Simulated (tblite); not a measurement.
# Molecular dynamics, with input and output: CH7AsOSi2 (charge +1) (part 1 of 2)

- system: CH7AsOSi2, charge +1, multiplicity 2
- method: GFN2-xTB, R-SCC, ALPB solvent hexadecane (tblite 0.8.0)

The geometry comes from this level: GFN2-xTB.

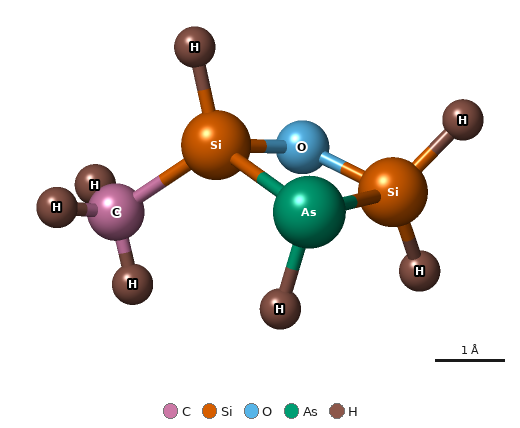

**Figure 1.** The input geometry (ball-and-stick view, seen at a tilt). Bond lengths as drawn: As–H 1.52 Å, As–Si 2.35 to 2.36 Å, C–H 1.09 Å, C–Si 1.89 Å, H–Si 1.46 to 1.47 Å and O–Si 1.65 Å.

**The input (xtb_job.py)**
```python
"""GFN2-xTB molecular dynamics with ASE"""
import json
import numpy as np
from ase import Atom, Atoms
from tblite.ase import TBLite
from ase.units import kcal, mol as mol_
from ase.units import Debye
from ase import units
from ase.md.velocitydistribution import MaxwellBoltzmannDistribution, Stationary, ZeroRotation
from ase.md.andersen import Andersen

mol = Atoms([
    Atom("C", (-1.263670, 0.833820, 1.305330)),
    Atom("Si", (0.151990, -0.325730, 0.815110)),
    Atom("O", (1.228010, 0.498890, -0.132820)),
    Atom("Si", (1.364950, -0.299030, -1.573910)),
    Atom("As", (-0.182250, -1.932370, -0.887320)),
    Atom("H", (-1.943800, 0.326010, 1.981220)),
    Atom("H", (-1.831190, 1.163350, 0.439610)),
    Atom("H", (-0.885450, 1.715920, 1.811680)),
    Atom("H", (0.937430, -0.769860, 1.974590)),
    Atom("H", (1.017250, 0.686080, -2.596050)),
    Atom("H", (2.762880, -0.722940, -1.662860)),
    Atom("H", (-1.356170, -1.174130, -1.474580)),
])
start = mol.get_positions()

mol.calc = TBLite(
    method="GFN2-xTB",
    charge=1,
    multiplicity=2,
    accuracy=10,
    electronic_temperature=1000,
    solvation=("alpb", "hexadecane", "bar1mol"),
    verbosity=0,
)
MaxwellBoltzmannDistribution(mol, temperature_K=200, rng=np.random.default_rng(373))
Stationary(mol)
ZeroRotation(mol)
dyn = Andersen(mol, timestep=0.5 * units.fs, temperature_K=200, andersen_prob=0.002, rng=np.random.RandomState(373), trajectory="md.traj", logfile="-", loginterval=10)
dyn.run(200)
print(f"Energy: {mol.get_potential_energy() / (kcal / mol_):.6f} kcal/mol")
print(f"Dipole: {np.linalg.norm(mol.get_dipole_moment()) / Debye:.4f} D")
print("Charges:", np.round(mol.get_charges(), 4))
print("Final positions (angstrom):")
for a in mol:
    print(f"{a.symbol:<2} {a.x:12.6f} {a.y:12.6f} {a.z:12.6f}")
json.dump(dict(energy=mol.get_potential_energy(), forces=mol.get_forces().tolist(), dipole=mol.get_dipole_moment().tolist(), charges=mol.get_charges().tolist(),
               symbols=mol.get_chemical_symbols(), start=start.tolist(), final=mol.positions.tolist()), open("results.json", "w"))
```

Machine: 1 thread of Arm Neoverse V2, 24 GiB of memory available, shared host.

Run as:
```bash
python xtb_job.py
```

**Log**
```
Time[ps]      Etot[eV]     Epot[eV]     Ekin[eV]    T[K]
0.0000        -415.1102    -415.4889       0.3787   244.1
0.0050        -415.1094    -415.3377       0.2283   147.2
0.0100        -415.1134    -415.4357       0.3222   207.7
0.0150        -415.1097    -415.6392       0.5294   341.3
0.0200        -415.1094    -415.6992       0.5898   380.3
0.0250        -415.0888    -415.5667       0.4779   308.1
0.0300        -415.0928    -415.4849       0.3921   252.8
0.0350        -415.0931    -415.5360       0.4429   285.5
0.0400        -415.0653    -415.4828       0.4175   269.2
0.0450        -415.0628    -415.4177       0.3549   228.8
0.0500        -415.0430    -415.3147       0.2717   175.2
0.0550        -415.0431    -415.3338       0.2907   187.4
0.0600        -415.0685    -415.3805       0.3120   201.1
0.0650        -415.0651    -415.3476       0.2826   182.2
0.0700        -415.0481    -415.4425       0.3944   254.3
0.0750        -415.0699    -415.5432       0.4732   305.1
0.0800        -415.0642    -415.5402       0.4760   306.9
0.0850        -415.0596    -415.4956       0.4360   281.1
0.0900        -415.0602    -415.6097       0.5496   354.3
0.0950        -415.0580    -415.6108       0.5527   356.4
0.1000        -415.0581    -415.5186       0.4605   296.9
Energy: -9582.086238 kcal/mol
Dipole: 2.2818 D
Charges: [-0.2078  0.5939 -0.4557  0.5613  0.1266  0.1056  0.129   0.118   0.0326
 -0.0099 -0.007   0.0133]
Final positions (angstrom):
C     -1.374265     0.798159     1.112658
Si     0.134806    -0.322371     0.940353
O      1.365538     0.332130    -0.010820
Si     1.491148    -0.272404    -1.532699
As    -0.229576    -1.892452    -0.934972
H     -2.054346     0.412752     1.862102
H     -1.906327     1.005728     0.198672
H     -0.998388     1.719477     1.503996
H      0.924568    -1.282446     1.786742
H      1.083126     0.733124    -2.533318
H      2.839908    -0.860038    -1.761531
H     -1.572411    -1.234865    -1.319562
```

**Trajectory as extended XYZ (Å, eV, eV/Å), 21 frames, from step=0 to step=200**
```
12
Properties=species:S:1:pos:R:3:forces:R:3 step=0 time_fs=0.0 energy=-415.48892 temperature=244.1
C    -1.2637    0.8338    1.3053   -0.1860  -0.2516  -0.2714
Si    0.1520   -0.3257    0.8151    0.3692   1.1959   1.7732
O     1.2280    0.4989   -0.1328   -0.7456  -1.1334  -0.3538
Si    1.3650   -0.2990   -1.5739    1.3584   1.0148  -0.7648
As   -0.1822   -1.9324   -0.8873   -0.3674  -0.2527  -0.2333
H    -1.9438    0.3260    1.9812   -0.0582  -0.0117   0.0396
H    -1.8312    1.1634    0.4396   -0.1281   0.1063  -0.0820
H    -0.8854    1.7159    1.8117    0.1495  -0.0086  -0.0047
H     0.9374   -0.7699    1.9746    0.0061  -0.2332  -0.2472
H     1.0172    0.6861   -2.5960   -0.2657  -0.1139   0.0448
H     2.7629   -0.7229   -1.6629   -0.1381  -0.1977   0.1053
H    -1.3562   -1.1741   -1.4746    0.0060  -0.1142  -0.0056
12
Properties=species:S:1:pos:R:3:forces:R:3 step=10 time_fs=5.0 energy=-415.33767 temperature=147.2
C    -1.2469    0.8284    1.2898   -0.9713  -0.0711  -0.6459
Si    0.1415   -0.3438    0.8231    0.5369   1.5439   0.9588
O     1.2540    0.4925   -0.1273   -1.1924  -1.5320  -0.3441
Si    1.3617   -0.2822   -1.5950    0.9451   1.3856  -0.2559
As   -0.1845   -1.9312   -0.8799    0.1288  -0.4195  -0.1948
H    -1.9617    0.3766    1.9719    0.0384  -0.1862   0.0343
H    -1.8103    1.0510    0.3675    0.0703   0.3737   0.3914
H    -0.9110    1.7384    1.7774    0.1953   0.0224  -0.2744
H     0.8394   -0.6851    2.0200    0.5784  -0.5680   0.3836
H     1.0204    0.7406   -2.5954   -0.2501  -0.2753   0.1193
H     2.7358   -0.7026   -1.6165    0.3860  -0.3950  -0.0636
H    -1.2746   -1.1788   -1.5422   -0.4652   0.1214  -0.1088
12
Properties=species:S:1:pos:R:3:forces:R:3 step=20 time_fs=10.0 energy=-415.43565 temperature=207.7
C    -1.2488    0.8215    1.2634   -0.8215  -0.1066   0.2735
Si    0.1467   -0.3493    0.8409    1.0484   0.9743   1.7332
O     1.2606    0.4638   -0.1268   -1.1170  -1.3160  -0.2819
Si    1.3655   -0.2546   -1.6182    1.6635   0.3835   0.4032
As   -0.1888   -1.9312   -0.8732   -0.1738  -0.0408  -0.5891
H    -1.9748    0.3845    1.9734    0.4598   0.1547  -0.3021
H    -1.7941    1.0243    0.3549   -0.3603   0.3933  -0.2567
H    -0.8951    1.7620    1.6884    0.0523  -0.1777  -0.1199
H     0.8474   -0.7190    2.1096   -0.0334  -0.1817  -0.7204
H     0.9605    0.7426   -2.5774   -0.2580   0.0913  -0.2416
H     2.7619   -0.7619   -1.5846   -0.4400  -0.0044  -0.1909
H    -1.2834   -1.1682   -1.6225   -0.0200  -0.1698   0.2927
12
Properties=species:S:1:pos:R:3:forces:R:3 step=30 time_fs=15.0 energy=-415.63915 temperature=341.3
C    -1.2654    0.8148    1.2345   -0.0252   0.5460  -1.3120
Si    0.1611   -0.3464    0.8720    0.2339   0.5891   0.7755
O     1.2507    0.4157   -0.1284   -0.6645  -0.7064  -0.2196
Si    1.3819   -0.2229   -1.6388    0.6789   0.1889   0.1000
As   -0.1937   -1.9315   -0.8686   -0.1663   0.1638  -0.6646
H    -1.9306    0.4013    1.9517   -0.4837  -0.1734   0.5492
H    -1.8365    1.0748    0.3220    0.1008  -0.2280   0.3593
H    -0.8611    1.7592    1.5768    0.0337   0.1014   0.3185
H     0.8650   -0.8046    2.0638    0.1655  -0.1587  -0.1817
H     0.8466    0.7487   -2.5977    0.0520  -0.1769   0.1139
H     2.7120   -0.8294   -1.5970   -0.0152   0.0630  -0.2477
H    -1.3060   -1.1919   -1.6402    0.0900  -0.2086   0.4092
12
Properties=species:S:1:pos:R:3:forces:R:3 step=40 time_fs=20.0 energy=-415.69923 temperature=380.3
C    -1.2843    0.8164    1.1899    0.0782   0.1612   1.1599
Si    0.1773   -0.3382    0.9105   -0.6504   0.0690  -0.0078
O     1.2309    0.3572   -0.1405   -0.0699   0.0945   0.0138
Si    1.4040   -0.1898   -1.6578   -0.2865  -0.2763  -0.2401
As   -0.1991   -1.9313   -0.8652    0.3921  -0.0899  -0.2689
H    -1.9447    0.4079    1.9969    0.5202   0.4986  -0.7221
H    -1.8790    1.0880    0.3359   -0.2460  -0.2050  -0.4006
H    -0.8295    1.7616    1.5295   -0.3305  -0.2343   0.1810
H     0.9257   -0.9323    1.9800    0.3097  -0.1130   0.3003
H     0.7419    0.7222   -2.5986    0.2232  -0.0943   0.1512
H     2.6630   -0.8866   -1.6662    0.4435   0.0355  -0.2171
H    -1.3202   -1.2565   -1.5699   -0.3838   0.1541   0.0504
12
Properties=species:S:1:pos:R:3:forces:R:3 step=50 time_fs=25.0 energy=-415.56667 temperature=308.1
C    -1.3003    0.8231    1.1567    0.7421   0.3686  -0.3997
Si    0.1890   -0.3301    0.9485   -0.3772  -0.9201   0.2782
O     1.2095    0.3000   -0.1535    0.2232   0.7638   0.3143
Si    1.4252   -0.1598   -1.6795    0.2962  -1.4954   0.1271
As   -0.2034   -1.9313   -0.8642    0.2341  -0.0404  -0.2407
H    -1.9033    0.4860    1.9522   -0.8462  -0.5332   0.8081
H    -1.9471    1.0462    0.2948    0.4522  -0.2251   0.1474
H    -0.8589    1.7410    1.5231   -0.0597   0.5545  -0.0847
H     1.0384   -1.0688    1.9395   -0.3835   0.5734  -0.3175
H     0.6825    0.6825   -2.5772    0.0775   0.3444  -0.2666
H     2.6931   -0.9219   -1.5748   -0.1927   0.4919  -0.4077
H    -1.4105   -1.2937   -1.4798   -0.1659   0.1174   0.0420
12
Properties=species:S:1:pos:R:3:forces:R:3 step=60 time_fs=30.0 energy=-415.48492 temperature=252.8
C    -1.3051    0.8352    1.1277   -0.0374  -0.0138   2.0909
Si    0.1936   -0.3287    0.9880   -0.7580  -0.6047  -0.5373
O     1.1919    0.2538   -0.1624    0.3395   1.0127   0.3430
Si    1.4480   -0.1412   -1.7008   -0.6958  -0.9791  -0.0105
As   -0.2064   -1.9314   -0.8641   -0.3822   0.1893  -0.3565
H    -1.9670    0.4951    1.9814    0.5671   0.1896  -0.9443
H    -1.9363    0.9587    0.2596    0.1387  -0.0076  -0.2490
H    -0.9197    1.8062    1.4911   -0.2642  -0.1814  -0.4330
H     1.0832   -1.0899    1.8506   -0.0184   0.2772   0.3433
H     0.6560    0.7049   -2.5987    0.3946   0.0328   0.0724
H     2.7031   -0.8566   -1.5529    0.2530   0.2118  -0.4571
H    -1.5316   -1.3067   -1.3787    0.4631  -0.1269   0.1383
12
Properties=species:S:1:pos:R:3:forces:R:3 step=70 time_fs=35.0 energy=-415.53599 temperature=285.5
C    -1.3071    0.8475    1.1290    0.6117  -0.0330  -0.6627
Si    0.1874   -0.3324    1.0229   -0.5077  -0.2056  -1.0661
O     1.1804    0.2224   -0.1664    0.3514   0.9148   0.1320
Si    1.4664   -0.1312   -1.7217   -0.9472  -0.7109   0.4380
As   -0.2094   -1.9310   -0.8650   -0.0912   0.0117  -0.0844
H    -1.9673    0.5148    1.8805   -0.7955  -0.3623   0.9085
H    -1.8746    0.8622    0.1872    0.2605   0.0067   0.1221
H    -1.0240    1.8633    1.3751    0.1687   0.2044  -0.0076
H     1.1262   -1.0469    1.8399    0.1709   0.0445   0.6303
H     0.7134    0.7444   -2.6134    0.2530   0.0575   0.0269
H     2.7697   -0.7392   -1.6365    0.3053   0.0405  -0.3241
H    -1.5595   -1.3415   -1.2518    0.2203   0.0317  -0.1130
12
Properties=species:S:1:pos:R:3:forces:R:3 step=80 time_fs=40.0 energy=-415.48283 temperature=269.2
C    -1.3025    0.8579    1.1294   -0.6740  -0.3940   0.1374
Si    0.1776   -0.3384    1.0511    0.6894  -0.4110  -0.4064
O     1.1740    0.2047   -0.1669    0.3388   0.7042  -0.0619
Si    1.4777   -0.1278   -1.7373   -0.0310  -0.8752   0.9041
As   -0.2126   -1.9306   -0.8680    0.6008  -0.2830   0.2219
H    -2.0571    0.5001    1.8792    0.6830   0.5283  -0.5780
H    -1.7678    0.7700    0.1346   -0.1223   0.0681   0.2013
H    -1.1027    1.9318    1.2536    0.1670  -0.4825   0.3059
H     1.1863   -0.9784    1.9555   -0.5783   0.4266  -0.1751
H     0.8262    0.8027   -2.6246   -0.0759   0.2154  -0.1359
H     2.8849   -0.6048   -1.7930   -0.6149   0.1822  -0.0578
H    -1.5452   -1.3648   -1.1506   -0.3826   0.3208  -0.3555
12
Properties=species:S:1:pos:R:3:forces:R:3 step=90 time_fs=45.0 energy=-415.41766 temperature=228.8
C    -1.3047    0.8609    1.1335    0.5026  -0.5742  -0.9677
Si    0.1736   -0.3473    1.0807    0.4813   0.2031  -0.8789
O     1.1737    0.1975   -0.1623    0.2598   0.4275  -0.0162
Si    1.4882   -0.1308   -1.7402   -0.8535   0.1227   0.5546
As   -0.2155   -1.9309   -0.8774    0.0842   0.0237   0.2046
H    -2.0587    0.5672    1.8237   -0.4881  -0.1547   0.5967
H    -1.6882    0.6950    0.1232   -0.4711   0.2501  -0.1007
H    -1.1322    1.9236    1.2054    0.4171   0.1472   0.3002
H     1.1358   -0.8253    2.0584   -0.0803   0.0043   0.1080
H     0.9313    0.8948   -2.6462   -0.0698  -0.2681   0.3015
H     2.8887   -0.4394   -1.9585    0.0023  -0.2355   0.1659
H    -1.5899   -1.3255   -1.1209    0.2155   0.0539  -0.2681
12
Properties=species:S:1:pos:R:3:forces:R:3 step=100 time_fs=50.0 energy=-415.31472 temperature=175.2
C    -1.3018    0.8527    1.1260   -0.5585  -0.3823  -0.2371
Si    0.1743   -0.3546    1.1060    0.3026   0.4943  -1.2854
O     1.1779    0.1966   -0.1550    0.1900   0.1226  -0.0836
Si    1.4925   -0.1336   -1.7538   -0.8813   0.1702   1.0785
As   -0.2187   -1.9312   -0.8828   -0.0746   0.2411   0.1401
H    -2.1092    0.6262    1.8495    0.5811  -0.0146  -0.3326
H    -1.7081    0.6821    0.1121   -0.2429   0.4528   0.3155
H    -1.0719    1.9173    1.2263    0.2262  -0.3114   0.0176
H     1.0652   -0.6665    2.1912    0.1816  -0.1893   0.1666
H     1.0097    0.9432   -2.6107   -0.4283  -0.0276   0.0881
H     2.8872   -0.3255   -2.0843    0.2123  -0.4561   0.3016
H    -1.5920   -1.2698   -1.1522    0.4918  -0.0997  -0.1692
```

Cost: the tblite run behind this (12 atoms in its input) needed 1.4 s of wall time on one thread of Arm Neoverse V2. The machine was shared with other jobs, which can slow a run.
